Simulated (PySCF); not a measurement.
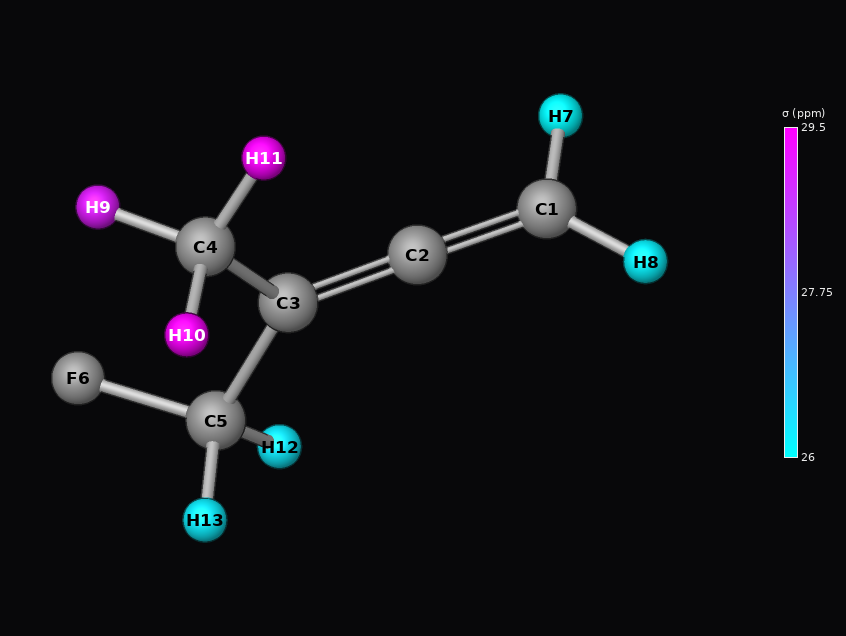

Atoms are coloured by their isotropic NMR shieldings (H only, the others grey). The geometry was computed by an optimisation with PBE0-D3(BJ)/def2-SVP. No frequency run is at hand to confirm it as a minimum. Method: GIAO PBE0/pcSseg-1 NMR shielding, non-relativistic, IEF-PCM chloroform (PySCF 2.14.0).

Q: Which H atom is the most shielded (lowest chemical shift)?

A: H10, H11 (29.45 ppm).

Q: Which H atom is the least shielded (highest chemical shift)?

A: H7 (26.06 ppm).

Q: How wide is the range of H shifts?

A: 3.39 ppm.

List the isotropic NMR shieldings of the H atoms.

```
atom  σ (ppm)
  H7    26.06
  H8    26.16
  H9    29.08
 H10    29.45
 H11    29.45
 H12    26.26
 H13    26.22
```

Timing: the PBE0/pcSseg-1 NMR shielding run behind this (13 atoms in its input) took 34 s on one thread (processor not recorded).
